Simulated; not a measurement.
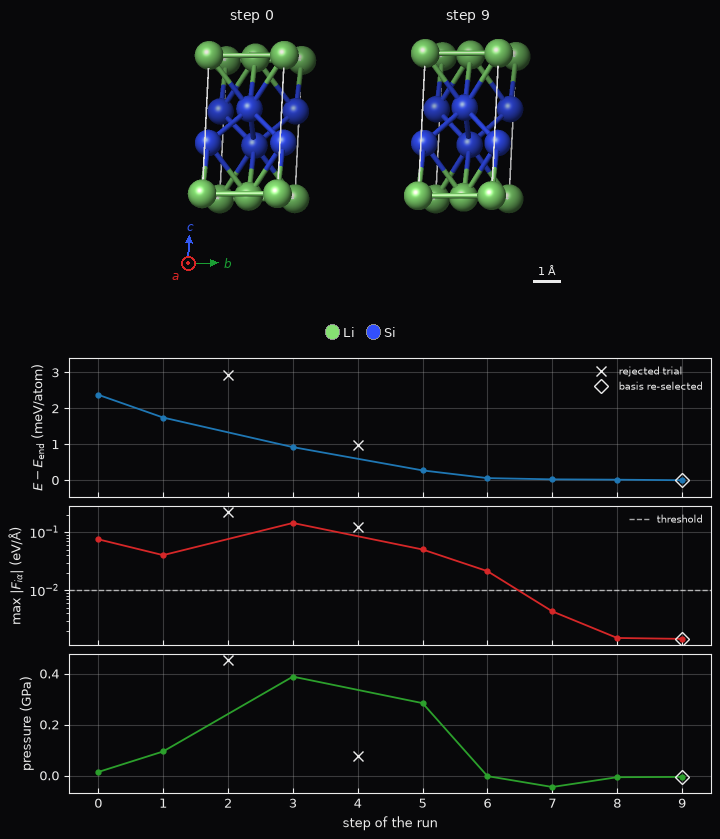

First and last geometry of a relaxation of solid LiSi$_{2}$ (built on the cadmium chloride_166 type), with the history of the run. Style: ball-and-stick. Shown: the conventional cell (2 times the calculation's cell), from a free direction. Lengths and directions refer to the drawn axes.

Case: the structure that the rattled cadmium chloride type (R-3m, No. 166) fell into.

All numbers below come from an electronic-structure code, DFT PBE, scalar-relativistic, plane waves, PAW.

Input
```yaml
crystal:
  lattice:
    - [2.8860570655, 0.1242357771, 0.0174924213]
    - [1.2976419472, 3.4618608126, -0.0909582406]
    - [1.3698430731, 0.9174509181, 5.3535467692]
  atoms:
    - { symbol: Li, position: [0.0, 0.0, 0.0] }
    - { symbol: Si, position: [0.8076628014, 0.7596245549, 0.6251484067] }
    - { symbol: Si, position: [0.1923371986, 0.2403754451, 0.3748515933] }
basis:
  ecutwfc: 420
kpoints:
  mp_grid: { grid: [18, 14, 10] }
hamiltonian:
  xc: pbe
scf:
  occupations: { method: gaussian, width: 0.1 }
output:
  forces: true
  stress: true
  eigenvalues: true
  write_density: true
  write_potential: true
  elf: true
  volumetric_format: npy
relax:
  adjacent_minimum: "off"
  f_tol: 0.01
  max_steps: 80
  cell: { stress_tol: 0.05 }
```

Launched with:
```bash
dft run input.yaml --threads 1 --pin off --max-ram 2560MiB --backend cpu --events-out ev --progress --plain --runs-dir out
```

> Read the history and describe the run.

It converged. The energy falls by 2.4 meV per atom in 6 accepted moves (9 points after the start). The largest force component goes from 0.076 to 0.0015 eV/Å. Pressure: 0.01 GPa at the start and −0.01 GPa at the end. The line search rejected the trial steps at points 2, 4 of the run, counted from 0. The SCF was repeated once at an unchanged geometry on a basis and grid sized afresh for the cell, which shifted the energy by less than 0.05 meV per atom at most. The largest moves relative to the cell, 0.007 Å, are those of Si2 and Si3. Si2 goes along [−2 0 −3]. Li stays in place. The volume changes by −0.1 %, with a 6.809 → 6.815 Å (+0.1 %), b 2.889 → 2.817 Å (−2.5 %), c 6.010 → 6.175 Å (+2.7 %), β 116.7° → 117.2°. Some distances before and after: Li1–Li1 2.889 → 2.817 Å, Li1–Si2 3.073 → 3.136 Å, Si2–Si3 2.455 → 2.476 Å, Li1–Si2 (another image) 2.703 → 2.696 Å. Bond angles that change, for instance: Si3–Si2–Si3 72.1° → 69.4°, Li1–Si2–Si3 81.7° → 84.1°. The space group, which depends on the tolerance, stays C2/m (No. 12). Cost: 7.9 min on 1 thread of Arm Neoverse V1, with other jobs on the host, peak memory 0.98 GiB.

```json
{"step": "0", "E − E(0), meV/atom": "0.00", "largest force component, eV/Å": "0.0756", "pressure, GPa": "0.01", "volume, Å³/atom": "17.596", "note": ""}
{"step": "1", "E − E(0), meV/atom": "-0.63", "largest force component, eV/Å": "0.0403", "pressure, GPa": "0.09", "volume, Å³/atom": "17.521", "note": ""}
{"step": "2", "E − E(0), meV/atom": "0.56", "largest force component, eV/Å": "0.2213", "pressure, GPa": "0.45", "volume, Å³/atom": "17.216", "note": "rejected"}
{"step": "3", "E − E(0), meV/atom": "-1.46", "largest force component, eV/Å": "0.1443", "pressure, GPa": "0.39", "volume, Å³/atom": "17.412", "note": ""}
{"step": "4", "E − E(0), meV/atom": "-1.40", "largest force component, eV/Å": "0.1232", "pressure, GPa": "0.08", "volume, Å³/atom": "17.403", "note": "rejected"}
{"step": "5", "E − E(0), meV/atom": "-2.11", "largest force component, eV/Å": "0.0504", "pressure, GPa": "0.28", "volume, Å³/atom": "17.467", "note": ""}
{"step": "6", "E − E(0), meV/atom": "-2.32", "largest force component, eV/Å": "0.0213", "pressure, GPa": "0.00", "volume, Å³/atom": "17.564", "note": ""}
{"step": "7", "E − E(0), meV/atom": "-2.36", "largest force component, eV/Å": "0.0043", "pressure, GPa": "-0.05", "volume, Å³/atom": "17.576", "note": ""}
{"step": "8", "E − E(0), meV/atom": "-2.36", "largest force component, eV/Å": "0.0015", "pressure, GPa": "-0.01", "volume, Å³/atom": "17.571", "note": ""}
{"step": "9", "E − E(0), meV/atom": "-2.38", "largest force component, eV/Å": "0.0015", "pressure, GPa": "-0.01", "volume, Å³/atom": "17.571", "note": "same geometry, new basis"}
```
